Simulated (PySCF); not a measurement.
# tetrasilane (Si₄H₁₀): NMR shifts at several levels of theory, part 2 of 2

PySCF 2.14.0. Atoms count from 0. The steps go on from the part before.

## 9. NMR shieldings: PBE0/aug-cc-pVDZ

The job: settings as JSON, then the geometry in Å.

```
{"job": {"kind": "nmr", "xc": "PBE0", "basis": "aug-cc-pVDZ", "pop": true}, "charge": 0, "multiplicity": 1}
Si     1.991801     1.031695     0.844348
Si     1.285089    -0.918902    -0.250793
Si    -0.975781    -1.293533     0.251850
Si    -2.219729     0.591012    -0.383625
H      3.432653     1.318904     0.566569
H      1.803143     0.876078     2.319813
H      1.169433     2.190399     0.377696
H      1.437174    -0.741224    -1.730156
H      2.124704    -2.082199     0.178068
H     -1.119356    -1.506854     1.727496
H     -1.486929    -2.509635    -0.456552
H     -1.726651     1.789207     0.363332
H     -2.044895     0.837140    -1.848497
H     -3.674634     0.405529    -0.093139
```

Level: GIAO PBE0/aug-cc-pVDZ NMR shielding, non-relativistic, gas phase.

The log of the run:

```text
coarse grid: 12696 points
cycle   1  E = -1163.4418135572  dE = -3.463e-01  |g| = 1.128e-01  |ddm| = 7.259e+00
cycle   2  E = -1163.4455239305  dE = -3.710e-03  |g| = 3.943e-02  |ddm| = 6.688e-01
cycle   3  E = -1163.4459531981  dE = -4.293e-04  |g| = 2.322e-02  |ddm| = 2.094e-01
cycle   4  E = -1163.4461840227  dE = -2.308e-04  |g| = 2.550e-03  |ddm| = 7.277e-02
cycle   5  E = -1163.4461867188  dE = -2.696e-06  |g| = 7.990e-04  |ddm| = 1.119e-02
final grid: 101424 points
cycle   6  E = -1163.4659411394  dE = -7.775e-06  |g| = 1.038e-03  |ddm| = 9.050e-02
cycle   7  E = -1163.4659413610  dE = -2.215e-07  |g| = 6.891e-04  |ddm| = 8.101e-03
cycle   8  E = -1163.4659415620  dE = -2.010e-07  |g| = 7.306e-05  |ddm| = 2.529e-03
cycle   9  E = -1163.4659415639  dE = -1.902e-09  |g| = 3.534e-05  |ddm| = 3.249e-04
cycle  10  E = -1163.4659415645  dE = -5.775e-10  |g| = 4.198e-06  |ddm| = 1.068e-04
converged SCF energy = -1163.4659415645

GIAO shielding tensors (ppm)
atom      isotropic    diamagn.    paramagn.     s11        s22        s33       span
  0 Si     514.507     893.851    -379.344    507.813    511.599    524.110     16.297
  1 Si     514.861     892.137    -377.276    507.564    515.947    521.073     13.509
  2 Si     514.843     892.136    -377.293    507.565    515.874    521.092     13.528
  3 Si     514.511     893.972    -379.462    507.713    511.687    524.132     16.419
  4 H       27.515      28.745      -1.230     24.207     24.814     33.523      9.316
  5 H       27.737      30.339      -2.602     24.441     25.940     32.830      8.389
  6 H       27.622      31.277      -3.655     23.662     27.024     32.180      8.517
  7 H       27.768      30.774      -3.006     24.644     25.471     33.189      8.544
  8 H       27.567      29.675      -2.108     24.077     24.997     33.626      9.549
  9 H       27.768      30.515      -2.747     24.645     25.480     33.179      8.534
 10 H       27.568      29.690      -2.122     24.071     25.000     33.632      9.561
 11 H       27.622      31.233      -3.611     23.663     27.021     32.181      8.518
 12 H       27.737      30.624      -2.887     24.441     25.939     32.831      8.390
 13 H       27.516      28.739      -1.223     24.210     24.815     33.524      9.314
```

Run time: 20 s. Hardware: 1 thread of Arm Neoverse V2, shared host; peak memory 0.95 GiB.

Key values: δ Si0 -97.8, Si1 -98.1, H4 3.77, H7 3.73 ppm (means over like atoms).

## 10. Shielding tensors: PBE0/IGLO-III

Settings changed since step 9:

```diff
@@ -1,2 +1,2 @@
-{"job": {"kind": "nmr", "xc": "PBE0", "basis": "aug-cc-pVDZ", "pop": true}, "charge": 0, "multiplicity": 1}
+{"job": {"kind": "nmr", "xc": "PBE0", "basis": "IGLO-III", "pop": true}, "charge": 0, "multiplicity": 1}
 Si     1.991801     1.031695     0.844348
```

With the program's defaults for keys left out, this is: GIAO PBE0/IGLO-III NMR shielding, non-relativistic, gas phase.

The log of the run:

```text
coarse grid: 12696 points
cycle   1  E = -1163.4838050425  dE = -4.611e-01  |g| = 2.467e-01  |ddm| = 2.574e+00
cycle   2  E = -1163.4887626067  dE = -4.958e-03  |g| = 1.038e-01  |ddm| = 1.720e-01
cycle   3  E = -1163.4896364236  dE = -8.738e-04  |g| = 2.466e-02  |ddm| = 7.106e-02
cycle   4  E = -1163.4897870816  dE = -1.507e-04  |g| = 9.223e-03  |ddm| = 3.055e-02
cycle   5  E = -1163.4898170400  dE = -2.996e-05  |g| = 9.712e-04  |ddm| = 9.318e-03
cycle   6  E = -1163.4898173080  dE = -2.680e-07  |g| = 2.455e-04  |ddm| = 1.117e-03
final grid: 101424 points
cycle   7  E = -1163.5061366223  dE = -5.852e-05  |g| = 2.477e-03  |ddm| = 1.613e-02
cycle   8  E = -1163.5061368358  dE = -2.135e-07  |g| = 9.286e-04  |ddm| = 1.539e-03
cycle   9  E = -1163.5061369059  dE = -7.012e-08  |g| = 2.655e-04  |ddm| = 6.598e-04
cycle  10  E = -1163.5061369210  dE = -1.508e-08  |g| = 1.084e-04  |ddm| = 3.081e-04
cycle  11  E = -1163.5061369243  dE = -3.304e-09  |g| = 6.230e-06  |ddm| = 9.761e-05
cycle  12  E = -1163.5061369243  dE = -1.046e-11  |g| = 1.970e-06  |ddm| = 8.459e-06
converged SCF energy = -1163.5061369243

GIAO shielding tensors (ppm)
atom      isotropic    diamagn.    paramagn.     s11        s22        s33       span
  0 Si     452.336     887.355    -435.019    446.955    452.684    457.369     10.413
  1 Si     459.890     889.076    -429.186    451.551    459.263    468.854     17.303
  2 Si     459.893     889.073    -429.180    451.493    459.429    468.756     17.263
  3 Si     452.361     887.354    -434.992    446.982    452.686    457.416     10.434
  4 H       27.480      28.615      -1.136     24.350     24.956     33.132      8.782
  5 H       27.673      29.456      -1.782     24.595     25.999     32.425      7.829
  6 H       27.559      30.018      -2.459     23.836     27.018     31.822      7.987
  7 H       27.688      30.172      -2.484     24.755     25.536     32.773      8.018
  8 H       27.516      29.401      -1.884     24.215     25.098     33.236      9.021
  9 H       27.687      30.028      -2.341     24.755     25.545     32.762      8.006
 10 H       27.518      29.450      -1.932     24.210     25.101     33.242      9.032
 11 H       27.558      29.999      -2.441     23.837     27.015     31.824      7.987
 12 H       27.673      29.591      -1.918     24.595     25.998     32.426      7.830
 13 H       27.481      28.622      -1.141     24.353     24.958     33.133      8.780
```

Run time: 30 s. Hardware: 1 thread of Arm Neoverse V2, shared host; peak memory 1.1 GiB.

In short: δ Si0 -107.0, Si1 -114.5, H4 3.80, H7 3.77 ppm (means over like atoms).

## 11. Nuclear shieldings: PBE0/pcSseg-0

Settings changed since step 10:

```diff
@@ -1,2 +1,2 @@
-{"job": {"kind": "nmr", "xc": "PBE0", "basis": "IGLO-III", "pop": true}, "charge": 0, "multiplicity": 1}
+{"job": {"kind": "nmr", "xc": "PBE0", "basis": "pcSseg-0", "pop": true}, "charge": 0, "multiplicity": 1}
 Si     1.991801     1.031695     0.844348
```

With the program's defaults for keys left out, this is: GIAO PBE0/pcSseg-0 NMR shielding, non-relativistic, gas phase.

The log of the run:

```text
coarse grid: 12696 points
cycle   1  E = -1161.9160999320  dE = -4.346e-01  |g| = 1.651e-01  |ddm| = 3.288e+00
cycle   2  E = -1161.9200860930  dE = -3.986e-03  |g| = 1.036e-01  |ddm| = 3.433e-01
cycle   3  E = -1161.9236463428  dE = -3.560e-03  |g| = 1.114e-02  |ddm| = 1.860e-01
cycle   4  E = -1161.9236989167  dE = -5.257e-05  |g| = 2.348e-03  |ddm| = 2.641e-02
cycle   5  E = -1161.9237012152  dE = -2.299e-06  |g| = 5.758e-04  |ddm| = 5.638e-03
final grid: 101424 points
cycle   6  E = -1162.0679076013  dE = -5.439e-06  |g| = 6.662e-04  |ddm| = 1.167e-02
cycle   7  E = -1162.0679076786  dE = -7.726e-08  |g| = 4.393e-04  |ddm| = 2.077e-03
cycle   8  E = -1162.0679077447  dE = -6.619e-08  |g| = 3.621e-05  |ddm| = 7.845e-04
cycle   9  E = -1162.0679077453  dE = -5.734e-10  |g| = 6.901e-06  |ddm| = 9.666e-05
converged SCF energy = -1162.0679077453

GIAO shielding tensors (ppm)
atom      isotropic    diamagn.    paramagn.     s11        s22        s33       span
  0 Si     506.663     880.453    -373.789    494.665    503.094    522.230     27.566
  1 Si     523.157     881.544    -358.387    515.177    518.085    536.208     21.031
  2 Si     523.179     881.513    -358.334    515.075    518.179    536.283     21.209
  3 Si     506.704     880.472    -373.768    494.746    503.141    522.225     27.479
  4 H       29.563      29.232       0.331     25.679     26.736     36.273     10.594
  5 H       29.679      29.342       0.337     25.924     27.778     35.334      9.409
  6 H       29.608      29.237       0.371     25.076     29.400     34.348      9.272
  7 H       29.895      30.048      -0.153     25.977     27.506     36.202     10.225
  8 H       29.760      30.288      -0.527     25.348     27.172     36.761     11.413
  9 H       29.892      30.190      -0.298     25.972     27.511     36.195     10.223
 10 H       29.763      30.227      -0.464     25.349     27.174     36.765     11.416
 11 H       29.608      29.270       0.338     25.077     29.398     34.349      9.272
 12 H       29.679      29.283       0.396     25.922     27.778     35.337      9.415
 13 H       29.565      29.262       0.303     25.684     26.737     36.274     10.590
```

It took 4.2 s on 1 thread of Arm Neoverse V2, shared host; peak memory 0.45 GiB.

In short: δ Si0 -158.2, Si1 -174.6, H4 3.22, H7 3.00 ppm (means over like atoms).

## 12. Nuclear shieldings: PBE0/pcSseg-2

Settings changed since step 11:

```diff
@@ -1,2 +1,2 @@
-{"job": {"kind": "nmr", "xc": "PBE0", "basis": "pcSseg-0", "pop": true}, "charge": 0, "multiplicity": 1}
+{"job": {"kind": "nmr", "xc": "PBE0", "basis": "pcSseg-2", "pop": true}, "charge": 0, "multiplicity": 1}
 Si     1.991801     1.031695     0.844348
```

Level: GIAO PBE0/pcSseg-2 NMR shielding, non-relativistic, gas phase.

The log of the run:

```text
coarse grid: 12696 points
cycle   1  E = -1163.5095421206  dE = -4.152e-01  |g| = 1.827e-01  |ddm| = 2.651e+00
cycle   2  E = -1163.5141458469  dE = -4.604e-03  |g| = 8.275e-02  |ddm| = 1.871e-01
cycle   3  E = -1163.5148517317  dE = -7.059e-04  |g| = 2.022e-02  |ddm| = 7.286e-02
cycle   4  E = -1163.5149637825  dE = -1.121e-04  |g| = 7.789e-03  |ddm| = 3.122e-02
cycle   5  E = -1163.5149854589  dE = -2.168e-05  |g| = 7.571e-04  |ddm| = 1.008e-02
cycle   6  E = -1163.5149856301  dE = -1.712e-07  |g| = 1.768e-04  |ddm| = 1.119e-03
final grid: 101424 points
cycle   7  E = -1163.5305052833  dE = -3.850e-05  |g| = 2.346e-03  |ddm| = 2.061e-02
cycle   8  E = -1163.5305054894  dE = -2.060e-07  |g| = 9.735e-04  |ddm| = 2.055e-03
cycle   9  E = -1163.5305055892  dE = -9.980e-08  |g| = 2.823e-04  |ddm| = 9.241e-04
cycle  10  E = -1163.5305056129  dE = -2.371e-08  |g| = 5.854e-05  |ddm| = 3.731e-04
cycle  11  E = -1163.5305056139  dE = -1.053e-09  |g| = 6.068e-06  |ddm| = 6.884e-05
cycle  12  E = -1163.5305056140  dE = -1.091e-11  |g| = 1.285e-06  |ddm| = 9.806e-06
converged SCF energy = -1163.5305056140

GIAO shielding tensors (ppm)
atom      isotropic    diamagn.    paramagn.     s11        s22        s33       span
  0 Si     449.735     880.342    -430.607    444.824    450.045    454.337      9.513
  1 Si     459.695     881.656    -421.961    451.428    458.679    468.979     17.551
  2 Si     459.698     881.622    -421.923    451.374    458.837    468.884     17.510
  3 Si     449.759     880.396    -430.637    444.847    450.047    454.383      9.536
  4 H       27.496      28.304      -0.808     24.195     25.063     33.231      9.036
  5 H       27.644      29.471      -1.827     24.483     25.950     32.500      8.017
  6 H       27.539      30.434      -2.895     23.738     27.015     31.863      8.125
  7 H       27.700      30.037      -2.336     24.653     25.483     32.966      8.313
  8 H       27.538      28.861      -1.322     24.048     25.152     33.416      9.368
  9 H       27.700      29.833      -2.133     24.653     25.491     32.955      8.301
 10 H       27.540      28.914      -1.375     24.043     25.154     33.422      9.378
 11 H       27.539      30.394      -2.856     23.739     27.013     31.864      8.125
 12 H       27.644      29.669      -2.025     24.482     25.949     32.501      8.019
 13 H       27.498      28.304      -0.806     24.198     25.064     33.232      9.034
```

Wall time 57 s (1 thread of Arm Neoverse V2, shared host); peak memory 1.3 GiB.

Key values: δ Si0 -108.5, Si1 -118.4, H4 3.69, H7 3.63 ppm (means over like atoms).

## 13. Run by run: NMR shifts

Shifts (ppm), means over like atoms, with basis size and wall time:

| run | H4 | H7 | Si0 | Si1 | functions | time |
| --- | --- | --- | --- | --- | --- | --- |
| PBE0/6-31G* | 3.79 | 3.67 | -71.0 | -81.8 | 92 | 7 s |
| PBE0/6-311+G(2d,p) | 3.92 | 3.88 | -105.6 | -113.6 | 200 | 19 s |
| PBE0/def2-SVP | 3.60 | 3.53 | -99.5 | -111.7 | 122 | 8.1 s |
| PBE0/def2-TZVP | 3.92 | 3.87 | -108.3 | -117.6 | 208 | 20 s |
| PBE0/cc-pVDZ | 3.62 | 3.57 | -90.6 | -97.3 | 122 | 9.4 s |
| PBE0/cc-pVTZ | 3.69 | 3.66 | -102.8 | -113.6 | 276 | 34 s |
| PBE0/aug-cc-pVDZ | 3.77 | 3.73 | -97.8 | -98.1 | 198 | 20 s |
| PBE0/IGLO-III | 3.80 | 3.77 | -107.0 | -114.5 | 276 | 30 s |
| PBE0/pcSseg-0 | 3.22 | 3.00 | -158.2 | -174.6 | 72 | 4.2 s |
| PBE0/pcSseg-2 | 3.69 | 3.63 | -108.5 | -118.4 | 312 | 57 s |

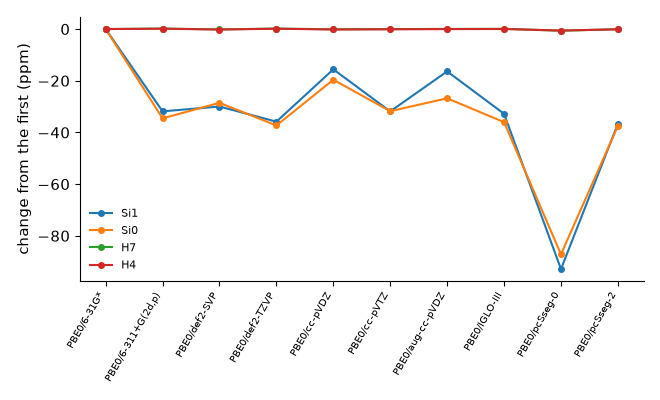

How the tabulated atoms move from run to run.

## 14. Outcome

This closing draws on all 2 parts.

| quantity | value |
| --- | --- |
| point group | C2 |
| rotational constants (main isotopes) | 3.16, 1.23, 0.98 GHz |
| 1H shifts against TMS (PBE0/6-31G*, means over atoms taken as alike) | 3.79, 3.67 ppm |
| 29Si shifts against TMS (PBE0/6-31G*, means over atoms taken as alike) | -71.0, -81.8 ppm |
| range of the shift of Si1 (with its like atoms) | -174.6 to -81.8 ppm |

In words: Single values in the summary come from the first sound run of each kind (PBE0/6-31G*), which need not be the best level. The start of the PBE0/def2-SVP relaxation was shaken at random by about 0.01 Å, so part of the energy gained, and of the first lengths quoted, undoes that. Over 6 steps the energy fell by 0.213 eV; of the close pairs, Si2–Si3 changed most, 2.283 to 2.346 Å. No frequency check was run at this level, so the end point may be a saddle. At PBE0/6-31G*: The largest span, 18 ppm, is at Si1, Si2, where the paramagnetic term is -383 ppm. Across the 10 runs the shift of Si1 (with its like atoms) moves most, between -174.6 (PBE0/pcSseg-0) and -81.8 ppm (PBE0/6-31G*). Most of that comes from the computed reference, not from the atom's own shielding.
